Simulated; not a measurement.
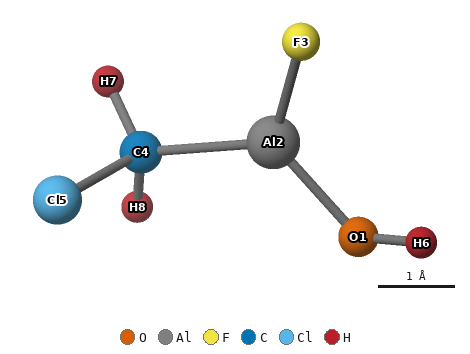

**Figure 1.** The input geometry (ball-and-stick view, seen at a tilt; atoms are numbered from 1 in the order of the input). Sticks mark near contacts. Bond lengths as drawn: Al–C 1.96 Å, Al–F 1.64 Å, Al–O 1.68 Å, C–Cl 1.83 Å, C–H 1.08 Å and H–O 0.94 Å.

## Nudged elastic band of CH3AlClFO

CH3AlClFO, computed with RHF/6-31G*.

It belongs to a series of runs on one base structure; here: band between the two ends. Figures and captions count atoms from 1; the log counts them from 0 in places.

The input
```yaml
crystal:
  periodic: [false, false, false]
  atoms:
    - { symbol: O, position_ang: [-0.973125, 1.007521, 1.430079] }
    - { symbol: Al, position_ang: [0.156889, -0.025071, 0.733934] }
    - { symbol: F, position_ang: [1.391263, -0.614934, 1.633939] }
    - { symbol: C, position_ang: [-0.008372, -0.533482, -1.153486] }
    - { symbol: Cl, position_ang: [1.114807, 0.631941, -2.001408] }
    - { symbol: H, position_ang: [-0.940245, 1.37806, 2.29791] }
    - { symbol: H, position_ang: [0.336719, -1.524028, -1.411556] }
    - { symbol: H, position_ang: [-0.985736, -0.377107, -1.585311] }
basis:
  gaussian: { orbitals: "6-31G*" }
hamiltonian:
  xc: hf
neb:
  order_check: false
  images: 7
  f_tol: 0.05
  max_iterations: 60
  final_atoms:
    - { symbol: O, position_ang: [-0.32946638, 1.13658611, 1.71234786] }
    - { symbol: Al, position_ang: [0.07440001, -0.28233306, 0.91061002] }
    - { symbol: F, position_ang: [0.43220202, -1.60747359, 1.7958682] }
    - { symbol: C, position_ang: [0.14431833, -0.45682941, -1.0541353] }
    - { symbol: Cl, position_ang: [-0.23109205, 1.12851843, -1.84630569] }
    - { symbol: H, position_ang: [-0.54464312, 1.95136729, 1.2846904] }
    - { symbol: H, position_ang: [1.11829835, -0.75744227, -1.41689664] }
    - { symbol: H, position_ang: [-0.57181716, -1.16949349, -1.44207785] }
  initial_path:
    images:
      - { positions_ang: [[-0.973125, 1.007521, 1.430079], [0.156889, -0.025071, 0.733934], [1.391263, -0.614934, 1.633939], [-0.008372, -0.533482, -1.153486], [1.114807, 0.631941, -2.001408], [-0.940245, 1.37806, 2.29791], [0.336719, -1.524028, -1.411556], [-0.985736, -0.377107, -1.585311]] }
      - { positions_ang: [[-0.76665871, 1.1834133, 1.45410607], [0.20858936, 0.01441628, 0.76779518], [1.35581111, -0.70784082, 1.70648329], [0.00249799, -0.49480183, -1.11910121], [1.00919378, 0.67134866, -2.03504544], [-1.0566365, 1.14616336, 2.01166937], [0.35348377, -1.49060757, -1.36121595], [-1.0140808, -0.37919139, -1.48059031]] }
      - { positions_ang: [[-0.56019243, 1.35930561, 1.47813315], [0.26028972, 0.05390356, 0.80165637], [1.32035922, -0.80074764, 1.77902758], [0.01336797, -0.45612166, -1.08471642], [0.90358057, 0.71075632, -2.06868289], [-1.17302801, 0.91426673, 1.72542873], [0.37024855, -1.45718714, -1.3108759], [-1.04242559, -0.38127578, -1.37586962]] }
      - { positions_ang: [[-0.35372614, 1.53519791, 1.50216022], [0.31199008, 0.09339085, 0.83551755], [1.28490732, -0.89365445, 1.85157187], [0.02423796, -0.41744149, -1.05033164], [0.79796735, 0.75016397, -2.10232033], [-1.28941951, 0.68237009, 1.4391881], [0.38701332, -1.42376671, -1.26053584], [-1.07077039, -0.38336017, -1.27114893]] }
      - { positions_ang: [[-0.14725986, 1.71109021, 1.52618729], [0.36369045, 0.13287813, 0.86937874], [1.24945543, -0.98656127, 1.92411616], [0.03510795, -0.37876132, -1.01594685], [0.69235413, 0.78957163, -2.13595777], [-1.40581101, 0.45047345, 1.15294747], [0.40377809, -1.39034627, -1.21019579], [-1.09911518, -0.38544456, -1.16642824]] }
      - { positions_ang: [[-0.19281149, 1.56746418, 1.57272743], [0.29136784, 0.02907533, 0.87968656], [1.04514208, -1.14178935, 1.89205417], [0.06241054, -0.39827834, -1.02549396], [0.46149259, 0.87430833, -2.06354475], [-1.19051904, 0.82569691, 1.1858832], [0.58240816, -1.23212027, -1.261871], [-0.96729068, -0.58145679, -1.23534064]] }
      - { positions_ang: [[-0.23836312, 1.42383816, 1.61926757], [0.21904523, -0.07472747, 0.88999438], [0.84082873, -1.29701743, 1.85999218], [0.08971314, -0.41779537, -1.03504107], [0.23063104, 0.95904503, -1.99113173], [-0.97522707, 1.20092037, 1.21881893], [0.76103822, -1.07389427, -1.31354622], [-0.83546617, -0.77746902, -1.30425305]] }
      - { positions_ang: [[-0.28391475, 1.28021213, 1.66580772], [0.14672262, -0.17853027, 0.9003022], [0.63651537, -1.45224551, 1.82793019], [0.11701573, -0.43731239, -1.04458818], [-0.0002305, 1.04378173, -1.91871871], [-0.75993509, 1.57614383, 1.25175466], [0.93966828, -0.91566827, -1.36522143], [-0.70364166, -0.97348126, -1.37316545]] }
      - { positions_ang: [[-0.32946638, 1.13658611, 1.71234786], [0.07440001, -0.28233306, 0.91061002], [0.43220202, -1.60747359, 1.7958682], [0.14431833, -0.45682941, -1.0541353], [-0.23109205, 1.12851843, -1.84630569], [-0.54464312, 1.95136729, 1.2846904], [1.11829835, -0.75744227, -1.41689664], [-0.57181716, -1.16949349, -1.44207785]] }
```

Machine: 1 thread of Arm Neoverse V1, 24 GiB of memory available, shared host.

Launch command:
```bash
dft run input.yaml --threads 1 --pin off --max-ram 2048MiB --backend cpu --events-out ev --progress --plain --runs-dir out
```

Log
```
Engine: dft, aarch64-unknown-linux-gnu
Functional definition: HF
  exchange = exact_x
  correlation = 0
890 factors; integrals over basis functions are off by at most 3.7e-4 eV
mean field evaluation 1: about -24906.4100 eV, gradient 4.5e1 eV
mean field evaluation 2: about -24906.4678 eV, gradient 4.5e1 eV
mean field evaluation 4: about -24910.2313 eV, gradient 2.5e0 eV
mean field evaluation 8: about -24910.2623 eV, gradient 2.2e-1 eV
mean field -24910.26252986 eV, -915.4352631901 hartree, gradient 2.8e-5 eV, S^2 0.000000; 0 other end points of the search recorded, 0 dependent functions left out
the calculation of the forces begins
reference -24910.26252986 eV, -915.4352631901 hartree; 28, 28 occupied and 61, 61 virtual orbitals, 890 factors
890 factors; integrals over basis functions are off by at most 3.4e-4 eV
mean field evaluation 16: about -24910.2050 eV, gradient 2.5e0 eV
mean field -24910.23653430 eV, -915.4343078706 hartree, gradient 2.6e-5 eV, S^2 0.000000; 0 other end points of the search recorded, 0 dependent functions left out
[... from here on the field's lines of each further geometry are left out, up to the last ...]
NEB iter   1: max|band force component| = 5.724e1 eV/Å  barrier→ = 7.0629 eV  barrier← = 7.0369 eV  Δτ_max = 0.2000 Å  (381 SCF iters)
NEB iter   2: max|band force component| = 4.796e0 eV/Å  barrier→ = 4.0831 eV  barrier← = 4.0571 eV  Δτ_max = 0.2000 Å  (243 SCF iters)
NEB iter   3: max|band force component| = 8.706e0 eV/Å  barrier→ = 2.1119 eV  barrier← = 2.0859 eV  Δτ_max = 0.1035 Å  (232 SCF iters)
NEB iter   4: max|band force component| = 4.119e0 eV/Å  barrier→ = 1.4944 eV  barrier← = 1.4684 eV  Δτ_max = 0.1948 Å  (228 SCF iters)
NEB iter   5: max|band force component| = 1.884e0 eV/Å  barrier→ = 0.9057 eV  barrier← = 0.8797 eV  Δτ_max = 0.2000 Å  (224 SCF iters)
NEB iter   6: max|band force component| = 1.767e0 eV/Å  barrier→ = 0.6672 eV  barrier← = 0.6412 eV  Δτ_max = 0.1988 Å  (225 SCF iters)
NEB iter   7: max|band force component| = 9.380e-1 eV/Å  barrier→ = 0.4564 eV  barrier← = 0.4304 eV  Δτ_max = 0.1939 Å  (230 SCF iters)
NEB iter   8: max|band force component| = 5.879e-1 eV/Å  barrier→ = 0.2507 eV  barrier← = 0.2247 eV  Δτ_max = 0.2000 Å  (230 SCF iters)
NEB iter   9: max|band force component| = 5.215e0 eV/Å  barrier→ = 0.7672 eV  barrier← = 0.7412 eV  Δτ_max = 0.1009 Å  (226 SCF iters)
NEB iter  10: max|band force component| = 1.165e0 eV/Å  barrier→ = 0.1103 eV  barrier← = 0.0843 eV  Δτ_max = 0.1998 Å  (227 SCF iters)
NEB iter  11: max|band force component| = 1.228e0 eV/Å  barrier→ = 0.1476 eV  barrier← = 0.1216 eV  Δτ_max = 0.1001 Å  (227 SCF iters)
NEB iter  12: max|band force component| = 5.293e-1 eV/Å  barrier→ = 0.1193 eV  barrier← = 0.0933 eV  Δτ_max = 0.2000 Å  (229 SCF iters)
NEB iter  13: max|band force component| = 1.982e0 eV/Å  barrier→ = 0.1590 eV  barrier← = 0.1330 eV  Δτ_max = 0.1025 Å  (229 SCF iters)
NEB iter  14: max|band force component| = 2.766e-1 eV/Å  barrier→ = 0.1086 eV  barrier← = 0.0826 eV  CI = image 2  Δτ_max = 0.0616 Å  (231 SCF iters)
NEB iter  15: max|band force component| = 1.125e-1 eV/Å  barrier→ = 0.1077 eV  barrier← = 0.0817 eV  CI = image 2  Δτ_max = 0.0736 Å  (222 SCF iters)
NEB iter  16: max|band force component| = 1.285e-1 eV/Å  barrier→ = 0.1054 eV  barrier← = 0.0794 eV  CI = image 2  Δτ_max = 0.0368 Å  (215 SCF iters)
NEB iter  17: max|band force component| = 1.012e-1 eV/Å  barrier→ = 0.1044 eV  barrier← = 0.0784 eV  CI = image 2  Δτ_max = 0.0368 Å  (208 SCF iters)
NEB iter  18: max|band force component| = 7.825e-2 eV/Å  barrier→ = 0.1042 eV  barrier← = 0.0782 eV  CI = image 2  Δτ_max = 0.0368 Å  (216 SCF iters)
NEB iter  19: max|band force component| = 7.833e-2 eV/Å  barrier→ = 0.1041 eV  barrier← = 0.0781 eV  CI = image 2  Δτ_max = 0.0368 Å  (220 SCF iters)
NEB iter  20: max|band force component| = 1.480e-1 eV/Å  barrier→ = 0.1045 eV  barrier← = 0.0785 eV  CI = image 2  Δτ_max = 0.0184 Å  (216 SCF iters)
the calculation of the forces begins
reference -24910.23347459 eV, -915.4341954284 hartree; 28, 28 occupied and 61, 61 virtual orbitals, 890 factors
890 factors; integrals over basis functions are off by at most 3.7e-4 eV
mean field -24910.15836480 eV, -915.4314351945 hartree, gradient 1.1e-5 eV, S^2 0.000000; 1 other end points of the search recorded, 0 dependent functions left out
the calculation of the forces begins
reference -24910.15836480 eV, -915.4314351945 hartree; 28, 28 occupied and 61, 61 virtual orbitals, 890 factors
NEB iter  21: max|band force component| = 4.768e-2 eV/Å  barrier→ = 0.1042 eV  barrier← = 0.0782 eV  CI = image 2  Δτ_max = 0.0000 Å  (444 SCF iters)
```

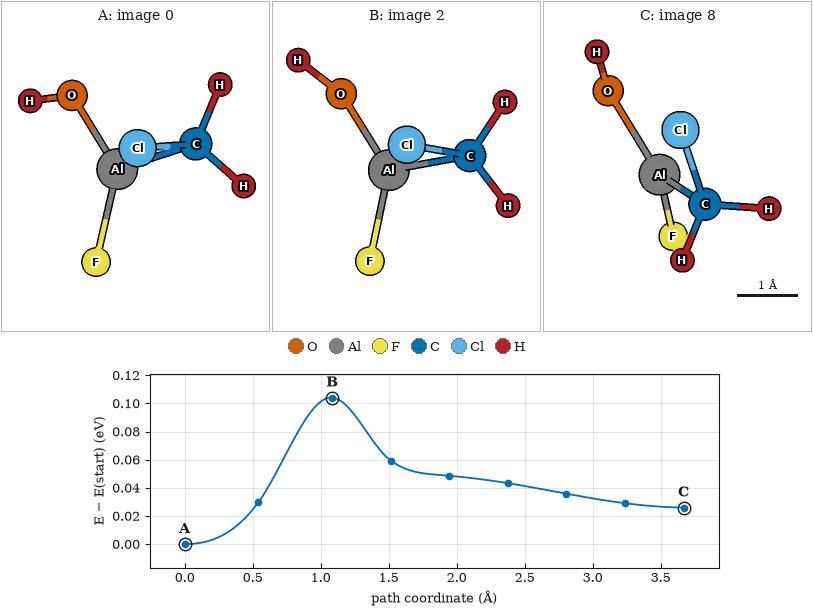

**Figure 2.** Images of the last band (counted from 0; ball-and-stick, seen at a tilt) above the energy along the path; the line is a cubic interpolation that uses the forces. The highest image is number 2, 0.104 eV above the start and 0.078 eV above the end (the climbing image); the end lies 0.026 eV above the start. The path is 3.67 Å long. The band converged in 21 iterations.

```
Total energy: -24910.15836480 eV, -915.4314351945 hartree
Atom 0 at    -0.871142     0.849610     1.633063 Å, force    -0.003009    -0.024325     0.012159 eV/Å
Atom 1 at     0.208921    -0.135199     0.819346 Å, force     0.016123     0.018262     0.000778 eV/Å
Atom 2 at     1.475894    -0.791056     1.619273 Å, force    -0.011927    -0.000597    -0.004753 eV/Å
Atom 3 at     0.002440    -0.582069    -1.081015 Å, force    -0.000957    -0.002734    -0.010946 eV/Å
Atom 4 at     0.740870     0.899609    -1.872249 Å, force     0.001128     0.001433     0.002881 eV/Å
Atom 5 at    -1.029391     1.772102     1.725467 Å, force    -0.000116     0.013493    -0.006189 eV/Å
Atom 6 at     0.571905    -1.424456    -1.442582 Å, force    -0.002278    -0.005206     0.002888 eV/Å
Atom 7 at    -1.007297    -0.645640    -1.457202 Å, force     0.001035    -0.000326     0.003182 eV/Å
Dipole moment:    -0.362418    -0.009878    -0.030554 e Å
this run last wrote the band of iteration 21 to [file]
```

The last band as extended XYZ (Å, eV, eV/Å)
```
8
Properties=species:S:1:pos:R:3:forces:R:3 image=0 energy=-24910.26253
O    -0.9731    1.0075    1.4301    0.0051   0.0020   0.0025
Al    0.1569   -0.0251    0.7339    0.0057  -0.0010  -0.0006
F     1.3913   -0.6149    1.6339   -0.0065   0.0033  -0.0048
C    -0.0084   -0.5335   -1.1535   -0.0075  -0.0196  -0.0004
Cl    1.1148    0.6319   -2.0014   -0.0008  -0.0017   0.0009
H    -0.9402    1.3781    2.2979   -0.0034  -0.0020  -0.0011
H     0.3367   -1.5240   -1.4116   -0.0030   0.0185   0.0014
H    -0.9857   -0.3771   -1.5853    0.0105   0.0005   0.0022
8
Properties=species:S:1:pos:R:3:forces:R:3 image=1 energy=-24910.23269
O    -0.9456    0.9790    1.4156   -0.0060   0.0137  -0.0888
Al    0.1488   -0.1145    0.7672   -0.0171   0.0460   0.0118
F     1.3326   -0.7894    1.6750   -0.0076   0.0368   0.0012
C     0.0020   -0.5688   -1.1318    0.0033  -0.0091  -0.0071
Cl    0.9087    0.8361   -1.8839    0.0153  -0.0303  -0.0208
H    -0.8684    1.6023    2.1171    0.0175  -0.0479   0.1181
H     0.5069   -1.4619   -1.4658   -0.0079  -0.0099  -0.0015
H    -0.9928   -0.5399   -1.5493    0.0024   0.0006  -0.0130
8
Properties=species:S:1:pos:R:3:forces:R:3 image=2 energy=-24910.15836
O    -0.8711    0.8496    1.6331   -0.0030  -0.0243   0.0122
Al    0.2089   -0.1352    0.8193    0.0161   0.0183   0.0008
F     1.4759   -0.7911    1.6193   -0.0119  -0.0006  -0.0048
C     0.0024   -0.5821   -1.0810   -0.0010  -0.0027  -0.0109
Cl    0.7409    0.8996   -1.8722    0.0011   0.0014   0.0029
H    -1.0294    1.7721    1.7255   -0.0001   0.0135  -0.0062
H     0.5719   -1.4245   -1.4426   -0.0023  -0.0052   0.0029
H    -1.0073   -0.6456   -1.4572    0.0010  -0.0003   0.0032
8
Properties=species:S:1:pos:R:3:forces:R:3 image=3 energy=-24910.20321
O    -0.6745    0.9895    1.7163    0.0520   0.0400   0.0255
Al    0.2664   -0.0989    0.8546   -0.0094  -0.0467   0.0118
F     1.4799   -0.8422    1.6567   -0.0010  -0.0112   0.0001
C    -0.0006   -0.5755   -1.0371    0.0119   0.0331   0.0075
Cl    0.6835    0.8692   -1.9290   -0.0087  -0.0082  -0.0042
H    -1.2095    1.7116    1.4335   -0.0413  -0.0279  -0.0516
H     0.5672   -1.4307   -1.3732    0.0012   0.0119  -0.0031
H    -1.0202   -0.6801   -1.3776   -0.0047   0.0091   0.0139
8
Properties=species:S:1:pos:R:3:forces:R:3 image=4 energy=-24910.21391
O    -0.5749    1.1100    1.6645    0.0022   0.0050   0.0048
Al    0.2722   -0.1146    0.8875   -0.0047  -0.0072  -0.0055
F     1.3464   -0.9787    1.7631   -0.0039   0.0019   0.0043
C     0.0205   -0.5779   -1.0121    0.0014   0.0135  -0.0125
Cl    0.4763    0.9156   -1.9542   -0.0047  -0.0001   0.0034
H    -1.1206    1.7687    1.2655    0.0054  -0.0038  -0.0027
H     0.6661   -1.3671   -1.3682    0.0034  -0.0034   0.0022
H    -0.9940   -0.8131   -1.3019    0.0009  -0.0060   0.0060
8
Properties=species:S:1:pos:R:3:forces:R:3 image=5 energy=-24910.21920
O    -0.5392    1.1018    1.6780    0.0006  -0.0054  -0.0068
Al    0.2381   -0.1673    0.8989   -0.0019   0.0009   0.0136
F     1.1669   -1.1649    1.7987   -0.0035  -0.0053  -0.0024
C     0.0609   -0.5364   -1.0309   -0.0010  -0.0155   0.0054
Cl    0.2742    1.0342   -1.9208   -0.0064   0.0103  -0.0062
H    -1.0130    1.8041    1.2612    0.0051   0.0089  -0.0026
H     0.8121   -1.2110   -1.4161    0.0018   0.0098  -0.0019
H    -0.9079   -0.9175   -1.3248    0.0053  -0.0037   0.0008
8
Properties=species:S:1:pos:R:3:forces:R:3 image=6 energy=-24910.22672
O    -0.4734    1.1393    1.6716    0.0020   0.0000  -0.0017
Al    0.1909   -0.2021    0.9101   -0.0003   0.0023   0.0027
F     0.9390   -1.3233    1.8326   -0.0070  -0.0056   0.0005
C     0.0871   -0.5198   -1.0349   -0.0028  -0.0040   0.0034
Cl    0.1005    1.0742   -1.9021   -0.0083   0.0034  -0.0018
H    -0.8522    1.8854    1.2336    0.0058   0.0031  -0.0016
H     0.9204   -1.0884   -1.4231    0.0063   0.0067  -0.0018
H    -0.8200   -1.0223   -1.3436    0.0043  -0.0060   0.0002
8
Properties=species:S:1:pos:R:3:forces:R:3 image=7 energy=-24910.23348
O    -0.3988    1.1460    1.6890    0.0015   0.0019   0.0022
Al    0.1344   -0.2442    0.9126   -0.0005   0.0000  -0.0011
F     0.6847   -1.4820    1.8252   -0.0051  -0.0032   0.0007
C     0.1140   -0.4889   -1.0456    0.0001   0.0004   0.0013
Cl   -0.0632    1.1146   -1.8719   -0.0064  -0.0010  -0.0002
H    -0.6909    1.9312    1.2526    0.0041   0.0011  -0.0017
H     1.0222   -0.9338   -1.4285    0.0033   0.0045  -0.0004
H    -0.7103   -1.0999   -1.3892    0.0030  -0.0036  -0.0008
8
Properties=species:S:1:pos:R:3:forces:R:3 image=8 energy=-24910.23653
O    -0.3295    1.1366    1.7123   -0.0020   0.0083   0.0018
Al    0.0744   -0.2823    0.9106   -0.0003   0.0004  -0.0152
F     0.4322   -1.6075    1.7959   -0.0016   0.0009   0.0059
C     0.1443   -0.4568   -1.0541   -0.0025  -0.0125  -0.0104
Cl   -0.2311    1.1285   -1.8463   -0.0003  -0.0003   0.0038
H    -0.5446    1.9514    1.2847    0.0019  -0.0066   0.0056
H     1.1183   -0.7574   -1.4169   -0.0033   0.0023   0.0009
H    -0.5718   -1.1695   -1.4421    0.0081   0.0075   0.0076
```

Results in brief

```tsv
quantity	value
outcome	converged
highest image above the start	0.104 eV
highest image above the end	0.078 eV
wall time	4.4 min
peak memory	0.19 GiB
```

Remarks

Whether the highest image is a saddle point, and of what order, was not checked.
